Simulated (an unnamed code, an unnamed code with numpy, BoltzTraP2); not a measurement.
**Strain and the band edges of KBeBr3 (invented, started as perovskite)**

What does a small strain do to the gap and valleys of KBeBr3 (invented, started as perovskite)? The cell was relaxed beforehand at this level; its volume lies 2.4 % over that of the starting entry.

Method: DFT LDA, scalar-relativistic, plane waves, PAW, in the unnamed code.

## 1. Starting point

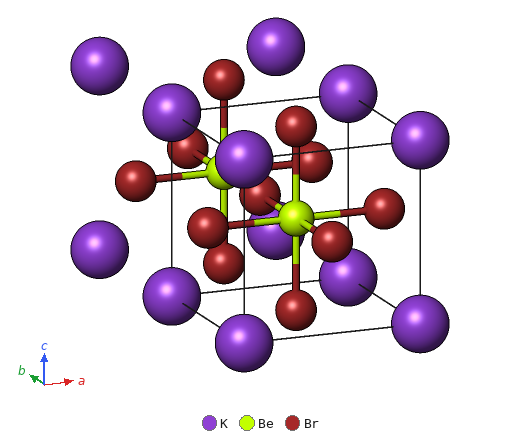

Start, viewed slightly off an axis; potassium purple, beryllium green, bromine red. 1×2×1 cells are drawn. Some periodic images of atoms are drawn too.

## 2. Tight relaxation

The runs that follow take small differences, which need a base closer to rest than an ordinary relaxation gives.

Input file input.yaml:

```yaml
crystal:
  lattice:
    - [4.8582781118, 0.0, 0.0]
    - [0.0, 4.8582781118, 0.0]
    - [0.0, 0.0, 4.8582781118]
  atoms:
    - { symbol: K, position: [0.0, 0.0, 0.0] }
    - { symbol: Be, position: [0.5, 0.5, 0.5] }
    - { symbol: Br, position: [0.5, 0.5, 0.0] }
    - { symbol: Br, position: [0.5, 0.0, 0.5] }
    - { symbol: Br, position: [0.0, 0.5, 0.5] }
kpoints:
  mp_grid: { grid: [6, 6, 6] }
hamiltonian:
  xc: lda
scf:
  occupations: { method: fixed }
output:
  forces: true
  stress: true
  eigenvalues: true
relax:
  adjacent_minimum: "off"
  f_tol: 0.001
  max_steps: 60
  cell: { stress_tol: 0.01 }
```

Started as:

```console
$ dft run input.yaml --threads 4 --pin off --max-ram 9216MiB --backend cpu --events-out ev --progress --plain --runs-dir out
```

Numbers of over 12 decimals in the logs are rounded to 6 here.

What it wrote:

```text
Engine: dft, aarch64-unknown-linux-gnu
Pseudopotentials: kind: paw
Pseudopotential: K, paw, valence charge 9, recommended cutoff 420 eV (normal), K.paw
Pseudopotential: Be, paw, valence charge 2, recommended cutoff 420 eV (normal), Be.paw
Pseudopotential: Br, paw, valence charge 7, recommended cutoff 420 eV (normal), Br.paw
Functional definition: SPW92
  exchange = slater_x
  correlation = pw_c
[...]
cell:  # Å, volume = 114.6693 Å³
    - [4.8582781118, 0.0, 0.0]
    - [0.0, 4.8582781118, 0.0]
    - [0.0, 0.0, 4.8582781118]
  atoms:
    - { symbol: K, position: [0.0, 0.0, 0.0] }
    - { symbol: Be, position: [0.5, 0.5, 0.5] }
    - { symbol: Br, position: [0.5, 0.5, 0.0] }
    - { symbol: Br, position: [0.5, 0.0, 0.5] }
    - { symbol: Br, position: [0.0, 0.5, 0.5] }
[key lines of the parts left out:]
SCF converged after 5 iterations
Free energy (F): -9671.442196 eV
Fermi energy:    4.502569 eV
P = ⅓ Tr σ = -0.0021 GPa (-0.021 kbar)
```

Run time: 2 s. Hardware: 4 threads of Arm Neoverse V2, shared host; peak memory 0.39 GiB.

Little changed from the start: no atom moved by 0.005 Å and no cell edge by 0.1 %.

This step gave:

```yaml
free_energy: -9671.4422 eV
pressure: -0.002136 GPa
energy_per_atom: -1934.2884 eV
volume_per_atom: 22.93 Å³
vbm_k: -0.5, -0.5, -0.5
cbm_k: 0, 0, 0
gap_on_the_ground_state_mesh: 1.070 eV
direct_gap_on_the_ground_state_mesh: 1.802 eV
```

## 3. Curvature at the band edges

The curvature is taken from levels at small steps around each extremum, in 13 directions and at two step lengths.

input.yaml, the sections that differ from step 2:

```yaml
scf:
  occupations: { method: gaussian, width: 0.01 }
  n_extra_bands: 11
output:
  eigenvalues: true
  eigenstates:
    kpoints:
      - [0.0, 0.0, 0.0]
      - [0.006185752, 0.0, 0.0]
      - [0.0, 0.006185752, 0.0]
      - [0.0, 0.0, 0.006185752]
      - [0.004373987, 0.004373987, 0.0]
      - [0.004373987, -0.004373987, 0.0]
      - [0.004373987, 0.0, 0.004373987]
      - [0.004373987, 0.0, -0.004373987]
      [... 98 more points cut here ...]
checkpoint:
  read: start.run
  write: ck
  compress: false
  write_wavefunctions: false
  write_every: 100000
# crystal, kpoints, hamiltonian: as in step 2
# relax: removed
```

What it wrote:

```text
[...]
Crystal: 5 atoms, lattice volume = 114.669 Å³
Basis set: ecut = 420 eV, 2205 PW (Γ)
Bands: 27, of which v1, the nominal top of the filled ones, is band 16 counted from 1 (15 counted from 0)
Symmetry: 48 space group operations
[...]
k-points: 20 of 216
[...]
--- Band table (eV; the first three rows and the last of 20) ---
  k-point 0: bands = [... 12 lower, 3.2437, 3.7704, 3.7704, 3.7704, 5.5724, 8.8246, 9.8389, 9.8389, ... 7 higher]
  k-point 1: bands = [... 12 lower, 3.1133, 3.2619, 3.6597, 3.6597, 6.0729, 9.3327, 10.1002, 10.2998, ... 7 higher]
  k-point 2: bands = [... 12 lower, 2.7841, 2.8567, 3.5225, 3.5225, 7.2357, 10.3030, 10.5625, 11.1559, ... 7 higher]
  k-point 19: bands = [... 12 lower, 3.4620, 4.5026, 4.5026, 4.5026, 8.2873, 8.2873, 8.2873, 9.4020, ... 7 higher]
[key lines of the parts left out:]
SCF converged after 2 iterations
Free energy (F): -9671.442196 eV
Fermi energy:    5.037533 eV
```

The job ended after 4.4 s (4 threads; peak memory 0.41 GiB; 17 s of CPU time).

This step gave:

| Quantity | Value |
| --- | --- |
| gap | 1.070 eV |
| least direct gap at the extrema | 1.802 eV |

Principal masses from central differences at 0.008 and 0.03 1/Å; none where several bands meet, where no mass tensor could be fitted or where the gap at the point is too small for a parabola. Band extrema:

```csv
band,point,k1,k2,k3,valleys in the zone,degeneracy,E - E_VBM (eV),direct gap there (eV),m1 (m_e),m2 (m_e),m3 (m_e),DOS mass of one valley (m_e),conductivity mass (m_e),non-parabolicity (1/eV)
conduction,Γ,0,0,0,1,1,1.07,1.802,0.3,0.3,0.3,0.3,0.3,-
valence,R,-0.5,-0.5,-0.5,1,3,0,3.785,-,-,-,-,-,-
```

The refined gap is 1.070 eV, within a few meV of the value on the ground-state mesh. The valence top is threefold here, which spin–orbit coupling would split.

## 4. Strained cell: uniform, +0.5 %

Uniform scaling of the cell gives the volume potentials and the stiffness against it.

The cell differs from the one that the last finished run ended in (a 4.858 → 4.883 Å, b 4.858 → 4.883 Å, c 4.858 → 4.883 Å).

Input file input.yaml:

```yaml
crystal:
  lattice:
    - [4.8825695024, 0.0, 0.0]
    - [0.0, 4.8825695024, 0.0]
    - [0.0, 0.0, 4.8825695024]
  atoms:
    - { symbol: K, position: [0.0, 0.0, 0.0] }
    - { symbol: Be, position: [0.5, 0.5, 0.5] }
    - { symbol: Br, position: [0.5, 0.5, 0.0] }
    - { symbol: Br, position: [0.5, 0.0, 0.5] }
    - { symbol: Br, position: [0.0, 0.5, 0.5] }
kpoints:
  mp_grid: { grid: [4, 4, 4] }
hamiltonian:
  xc: lda
scf:
  occupations: { method: gaussian, width: 0.01 }
  n_extra_bands: 9
output:
  forces: true
  stress: true
  eigenvalues: true
  eigenstates: { kpoints: [[0.0, 0.0, 0.0], [0.5, 0.5, 0.5]] }
  write_potential: true
  volumetric_format: npy
```

What it wrote:

```text
[...]
Crystal: 5 atoms, lattice volume = 116.398 Å³
Basis set: ecut = 420 eV, 2301 PW (Γ)
Bands: 25, of which v1, the nominal top of the filled ones, is band 16 counted from 1 (15 counted from 0)
[... 1 set-up line as in the run before ...]
[...]
k-points: 10 of 64
[...]
k-point 0: bands = [... 12 lower, 3.0989, 3.6070, 3.6070, 3.6070, 5.3765, 8.6115, 9.7029, 9.7029, ... 5 higher]
  k-point 1: bands = [... 12 lower, 2.8203, 2.8422, 3.4244, 3.4244, 6.3973, 9.6029, 10.2465, 10.6438, ... 5 higher]
  k-point 2: bands = [... 12 lower, 2.4690, 2.6164, 3.3242, 3.3242, 8.4638, 8.9395, 10.6460, 11.6474, ... 5 higher]
  k-point 9: bands = [... 12 lower, 3.2975, 4.3265, 4.3265, 4.3265, 8.1047, 8.1047, 8.1047, 9.2424, ... 5 higher]
[key lines of the parts left out:]
SCF converged after 6 iterations
Free energy (F): -9671.436659 eV
Fermi energy:    4.851523 eV
P = ⅓ Tr σ = -0.6111 GPa (-6.111 kbar)
```

It took 0.88 s on 4 threads; peak memory 0.35 GiB; 2.8 s of CPU time.

A gap read on the k-mesh alone can miss the band edges.

From the run's Fermi level; bands 1 to 16 are filled. Levels at the listed points:

```csv
k1,k2,k3,band 14 (eV),band 15 (eV),band 16 (eV),band 17 (eV),band 18 (eV),band 19 (eV)
0,0,0,-1.244,-1.244,-1.244,0.5249,3.76,4.851
0.5,0.5,0.5,-0.5251,-0.5251,-0.5251,3.253,3.253,3.253
```

The pressure is -0.61 GPa.

## 5. Strained cell: uniform, -0.5 %

The opposite sign, so that central differences cancel the even orders.

The cell differs from the one that the last finished run ended in (a 4.883 → 4.834 Å, b 4.883 → 4.834 Å, c 4.883 → 4.834 Å).

Edit input.yaml of step 4 so:

```diff
@@ -2,5 +2,5 @@
   lattice:
-    - [4.8825695024, 0.0, 0.0]
-    - [0.0, 4.8825695024, 0.0]
-    - [0.0, 0.0, 4.8825695024]
+    - [4.8339867212, 0.0, 0.0]
+    - [0.0, 4.8339867212, 0.0]
+    - [0.0, 0.0, 4.8339867212]
   atoms:
```

What it wrote:

```text
[...]
Crystal: 5 atoms, lattice volume = 112.958 Å³
Basis set: ecut = 420 eV, 2205 PW (Γ)
Bands: 25, of which v1, the nominal top of the filled ones, is band 16 counted from 1 (15 counted from 0)
[... 1 set-up line as in the run before ...]
[...]
k-points: 10 of 64
[...]
k-point 0: bands = [... 12 lower, 3.3928, 3.9385, 3.9385, 3.9385, 5.7678, 9.0453, 9.9782, 9.9782, ... 5 higher]
  k-point 1: bands = [... 12 lower, 3.0984, 3.1158, 3.7420, 3.7420, 6.7790, 10.0491, 10.5724, 10.9601, ... 5 higher]
  k-point 2: bands = [... 12 lower, 2.7319, 2.8740, 3.6321, 3.6321, 8.9247, 9.2784, 11.0472, 11.9477, ... 5 higher]
  k-point 9: bands = [... 12 lower, 3.6311, 4.6841, 4.6841, 4.6841, 8.4709, 8.4709, 8.4709, 9.5652, ... 5 higher]
[key lines of the parts left out:]
SCF converged after 6 iterations
Free energy (F): -9671.436383 eV
Fermi energy:    5.225980 eV
P = ⅓ Tr σ = 0.6694 GPa (6.694 kbar)
```

Run time: 0.87 s. Hardware: 4 threads; peak memory 0.35 GiB.

From the run's Fermi level; bands 1 to 16 are filled. Levels at the listed points:

```csv
k1,k2,k3,band 14 (eV),band 15 (eV),band 16 (eV),band 17 (eV),band 18 (eV),band 19 (eV)
0,0,0,-1.288,-1.288,-1.288,0.5418,3.819,4.752
0.5,0.5,0.5,-0.5419,-0.5419,-0.5419,3.245,3.245,3.245
```

The pressure is 0.67 GPa.

The run ends at a pressure of 0.67 GPa.

## 6. Strained cell: along z, +0.5 %

A stretch along z lowers the symmetry: it can split degenerate edges and shift valleys on the z axis against those on x and y.

The cell differs from the one that the last finished run ended in (a 4.834 → 4.858 Å, b 4.834 → 4.858 Å, c 4.834 → 4.883 Å).

Edit input.yaml of step 5 so:

```diff
@@ -2,5 +2,5 @@
   lattice:
-    - [4.8339867212, 0.0, 0.0]
-    - [0.0, 4.8339867212, 0.0]
-    - [0.0, 0.0, 4.8339867212]
+    - [4.8582781118, 0.0, 0.0]
+    - [0.0, 4.8582781118, 0.0]
+    - [0.0, 0.0, 4.8825695024]
   atoms:
```

What it wrote:

```text
[...]
Crystal: 5 atoms, lattice volume = 115.243 Å³
Basis set: ecut = 420 eV, 2269 PW (Γ)
Bands: 25, of which v1, the nominal top of the filled ones, is band 16 counted from 1 (15 counted from 0)
Symmetry: 16 space group operations
[...]
k-points: 18 of 64
[...]
k-point 0: bands = [... 12 lower, 3.1972, 3.7120, 3.7120, 3.7242, 5.5061, 8.7531, 9.7840, 9.8035, ... 5 higher]
  k-point 1: bands = [... 12 lower, 2.9162, 2.9347, 3.5324, 3.5324, 6.5172, 9.7507, 10.3463, 10.7265, ... 5 higher]
  k-point 2: bands = [... 12 lower, 2.5681, 2.7082, 3.4320, 3.4320, 8.5721, 9.0411, 10.7810, 11.7527, ... 5 higher]
  k-point 17: bands = [... 12 lower, 3.4119, 4.4373, 4.4373, 4.4573, 8.1883, 8.2438, 8.2438, 9.3487, ... 5 higher]
[key lines of the parts left out:]
SCF converged after 6 iterations
Free energy (F): -9671.439477 eV
Fermi energy:    4.981710 eV
P = ⅓ Tr σ = -0.2033 GPa (-2.033 kbar)
```

It took 1.2 s on 4 threads; peak memory 0.38 GiB.

From the run's Fermi level; bands 1 to 16 are filled. Levels at the listed points:

```csv
k1,k2,k3,band 14 (eV),band 15 (eV),band 16 (eV),band 17 (eV),band 18 (eV),band 19 (eV)
0,0,0,-1.27,-1.27,-1.258,0.5244,3.771,4.802
0.5,0.5,0.5,-0.5444,-0.5444,-0.5244,3.207,3.262,3.262
```

At this level the gap is 1.05 eV on the k-mesh of the self-consistent run, which can miss the band edges.

## 7. Strained cell: along z, -0.5 %

The same strain reversed: the difference of the two runs gives the linear term.

The cell differs from the one that the last finished run ended in (c 4.883 → 4.834 Å).

Edit input.yaml of step 6 so:

```diff
@@ -4,3 +4,3 @@
     - [0.0, 4.8582781118, 0.0]
-    - [0.0, 0.0, 4.8825695024]
+    - [0.0, 0.0, 4.8339867212]
   atoms:
```

What it wrote:

```text
[...]
Crystal: 5 atoms, lattice volume = 114.096 Å³
Basis set: ecut = 420 eV, 2205 PW (Γ)
Bands: 25, of which v1, the nominal top of the filled ones, is band 16 counted from 1 (15 counted from 0)
[... 1 set-up line as in the run before ...]
[...]
k-points: 18 of 64
[...]
k-point 0: bands = [... 12 lower, 3.2969, 3.8182, 3.8308, 3.8308, 5.6366, 8.8977, 9.8756, 9.8954, ... 5 higher]
  k-point 1: bands = [... 12 lower, 3.0001, 3.0210, 3.6311, 3.6311, 6.6577, 9.8977, 10.4682, 10.8755, ... 5 higher]
  k-point 2: bands = [... 12 lower, 2.6303, 2.7799, 3.5215, 3.5215, 8.8152, 9.1759, 10.9083, 11.8403, ... 5 higher]
  k-point 17: bands = [... 12 lower, 3.5233, 4.5498, 4.5698, 4.5698, 8.3283, 8.3283, 8.3855, 9.4563, ... 5 higher]
[key lines of the parts left out:]
SCF converged after 6 iterations
Free energy (F): -9671.439436 eV
Fermi energy:    5.103251 eV
P = ⅓ Tr σ = 0.2232 GPa (2.232 kbar)
```

It took 1.2 s on 4 threads; peak memory 0.38 GiB.

From the run's Fermi level; bands 1 to 16 are filled. Levels at the listed points:

```csv
k1,k2,k3,band 14 (eV),band 15 (eV),band 16 (eV),band 17 (eV),band 18 (eV),band 19 (eV)
0,0,0,-1.285,-1.272,-1.272,0.5334,3.795,4.772
0.5,0.5,0.5,-0.5535,-0.5334,-0.5334,3.225,3.225,3.282
```

The run ends at a pressure of 0.22 GPa.

## 8. Strained cell: shear along [111], +0.5 %

A shear along [111] gives the trigonal potential and C44.

The cell differs from the one that the last finished run ended in (c 4.834 → 4.858 Å, α 90.0 → 89.4°, β 90.0 → 89.4°, γ 90.0 → 89.4°).

Edit input.yaml of step 7 so:

```diff
@@ -2,5 +2,5 @@
   lattice:
-    - [4.8582781118, 0.0, 0.0]
-    - [0.0, 4.8582781118, 0.0]
-    - [0.0, 0.0, 4.8339867212]
+    - [4.8582781118, 0.0242913906, 0.0242913906]
+    - [0.0242913906, 4.8582781118, 0.0242913906]
+    - [0.0242913906, 0.0242913906, 4.8582781118]
   atoms:
```

What it wrote:

```text
[...]
Crystal: 5 atoms, lattice volume = 114.661 Å³
Basis set: ecut = 420 eV, 2241 PW (Γ)
Bands: 25, of which v1, the nominal top of the filled ones, is band 16 counted from 1 (15 counted from 0)
Symmetry: 12 space group operations
[...]
k-points: 13 of 64
[...]
k-point 0: bands = [... 12 lower, 3.3010, 3.7063, 3.8096, 3.8096, 5.5709, 8.8247, 9.8365, 9.8365, ... 5 higher]
  k-point 1: bands = [... 12 lower, 2.9620, 3.0068, 3.5301, 3.6375, 6.5872, 9.8234, 10.4040, 10.7967, ... 5 higher]
  k-point 2: bands = [... 12 lower, 2.6017, 2.7448, 3.4155, 3.5398, 8.6927, 9.1086, 10.8417, 11.7979, ... 5 higher]
  k-point 12: bands = [... 12 lower, 3.4615, 4.4989, 4.5105, 4.5105, 8.2671, 8.2671, 8.3232, 9.4040, ... 5 higher]
[key lines of the parts left out:]
SCF converged after 6 iterations
Free energy (F): -9671.436500 eV
Fermi energy:    5.040722 eV
P = ⅓ Tr σ = 0.0180 GPa (0.180 kbar)
```

It took 1.1 s on 4 threads; peak memory 0.36 GiB.

From the run's Fermi level; bands 1 to 16 are filled. Levels at the listed points:

```csv
k1,k2,k3,band 14 (eV),band 15 (eV),band 16 (eV),band 17 (eV),band 18 (eV),band 19 (eV)
0,0,0,-1.334,-1.231,-1.231,0.5302,3.784,4.796
0.5,0.5,0.5,-0.5418,-0.5303,-0.5303,3.226,3.226,3.282
```

The run ends at a pressure of 0.02 GPa.

## 9. Strained cell: shear along [111], -0.5 %

The same strain reversed: the difference of the two runs gives the linear term.

The cell differs from the one that the last finished run ended in (α 89.4 → 90.6°, β 89.4 → 90.6°, γ 89.4 → 90.6°).

Edit input.yaml of step 8 so:

```diff
@@ -2,5 +2,5 @@
   lattice:
-    - [4.8582781118, 0.0242913906, 0.0242913906]
-    - [0.0242913906, 4.8582781118, 0.0242913906]
-    - [0.0242913906, 0.0242913906, 4.8582781118]
+    - [4.8582781118, -0.0242913906, -0.0242913906]
+    - [-0.0242913906, 4.8582781118, -0.0242913906]
+    - [-0.0242913906, -0.0242913906, 4.8582781118]
   atoms:
```

What it wrote:

```text
[...]
Crystal: 5 atoms, lattice volume = 114.661 Å³
Basis set: ecut = 420 eV, 2241 PW (Γ)
Bands: 25, of which v1, the nominal top of the filled ones, is band 16 counted from 1 (15 counted from 0)
[... 1 set-up line as in the run before ...]
[...]
k-points: 13 of 64
[...]
k-point 0: bands = [... 12 lower, 3.2682, 3.7456, 3.7456, 3.8367, 5.5709, 8.8248, 9.8364, 9.8364, ... 5 higher]
  k-point 1: bands = [... 12 lower, 2.9761, 3.0007, 3.5310, 3.6367, 6.5872, 9.8234, 10.4040, 10.7966, ... 5 higher]
  k-point 2: bands = [... 12 lower, 2.6018, 2.7448, 3.4158, 3.5395, 8.6927, 9.1085, 10.8418, 11.7980, ... 5 higher]
  k-point 12: bands = [... 12 lower, 3.4614, 4.5041, 4.5041, 4.5117, 8.2471, 8.3051, 8.3051, 9.4040, ... 5 higher]
[key lines of the parts left out:]
SCF converged after 6 iterations
Free energy (F): -9671.436523 eV
Fermi energy:    5.041309 eV
P = ⅓ Tr σ = 0.0179 GPa (0.179 kbar)
```

Elapsed: 1 s, on 4 threads; peak memory 0.36 GiB; 3.4 s of CPU time.

From the run's Fermi level; bands 1 to 16 are filled. Levels at the listed points:

```csv
k1,k2,k3,band 14 (eV),band 15 (eV),band 16 (eV),band 17 (eV),band 18 (eV),band 19 (eV)
0,0,0,-1.296,-1.296,-1.205,0.5296,3.783,4.795
0.5,0.5,0.5,-0.5372,-0.5372,-0.5296,3.206,3.264,3.264
```

The run ends at a pressure of 0.02 GPa.

## 10. Deformation potentials

Levels of different cells share no zero. Differences between bands need none; single edges are taken against the potential at the nuclei and a deep semicore band.

This step: DFT LDA, scalar-relativistic, plane waves, PAW (unnamed code with numpy post-processing).

This step gave:

| Item | Value |
| --- | --- |
| bulk modulus | 42.7 GPa |
| conduction volume potential | -1.726 eV, from the deepest semicore band |
| valence volume potential | -0.603 eV, from the deepest semicore band |
| C11 | 58.6 GPa |
| C12 | 34.7 GPa |
| C44 | 32.2 GPa |
| effective acoustic potentials | 1.73 eV, electrons, as the scattering model takes them: the volume part, with a shear part where a uniaxial potential or b and d were obtained; below cubic symmetry the r.m.s. over the strain directions that were run, each counted once |
| volume deformation potential of the gap | -1.123 eV, dE_gap/dlnV |
| pressure coefficient of the gap | 26.3 meV/GPa |

Central differences at +-0.005; hydro per unit volume strain; trig: xy = yz = xz; mean over a degenerate set; potential at the nuclei: smooth potential under a Gaussian of 0.2 Å, mean over atoms; neither reference gives absolute potentials. Deformation, by row:

```csv
strain,band,point,kx (Å⁻¹),ky (Å⁻¹),kz (Å⁻¹),"dE/d(strain), from the electrostatic potential at the nuclei (eV)",the same from the deepest semicore band (eV),lowest branch less the mean (eV),highest branch less the mean (eV)
hydro,conduction,Γ,0,0,0,-1.994,-1.726,-,-
hydro,valence,R,-0.647,-0.647,-0.647,-0.871,-0.603,0,0
zz,conduction,Γ,0,0,0,-1.997,-1.73,-,-
zz,valence,R,-0.647,-0.647,-0.647,-0.87,-0.604,-1.336,2.672
trig,conduction,Γ,0,0,0,0.004,0.006,-,-
trig,valence,R,-0.647,-0.647,-0.647,0.001,0.002,-1.28,0.64
```

One per cent more volume, by uniform scaling, moves the gap of 1.07 eV by -11 meV.

## 11. What came out

- bulk modulus: 42.7 GPa
- conduction volume potential: -1.726 eV, from the deepest semicore band
- valence volume potential: -0.603 eV, from the deepest semicore band
- C11: 58.6 GPa
- C12: 34.7 GPa
- C44: 32.2 GPa
- effective acoustic potentials: 1.73 eV, electrons, as the scattering model takes them: the volume part, with a shear part where a uniaxial potential or b and d were obtained; below cubic symmetry the r.m.s. over the strain directions that were run, each counted once
- volume deformation potential of the gap: -1.123 eV, dE_gap/dlnV
- pressure coefficient of the gap: 26.3 meV/GPa

What this shows: The gap changes by -1.12 eV per unit of uniform volume strain, and by 26 meV per GPa of hydrostatic pressure. Uniform shrinking of the cell opens the gap. Differences between bands need no reference. Shifts of a single edge depend on the reference, and neither one used here is absolute. Spin–orbit coupling is left out, which can shift and split bands of the heavier elements. The structure was built on a prototype and is not known to exist; its stability against other structures was not tested. A zone-centre mode is imaginary: this structure is unstable and would distort.

[Launcher and loader lines and one remark on files are left out of these logs.]

[Logs are printed without paths, hosts, clocks, repeated set-up lines and the standing remarks that a program may print on its own settings, such as how far it seeks lower states.]

[Hosts, paths, dates, database ids (printed as entryN), source tags and the programs' standing remarks are cut or masked in the printed files.]
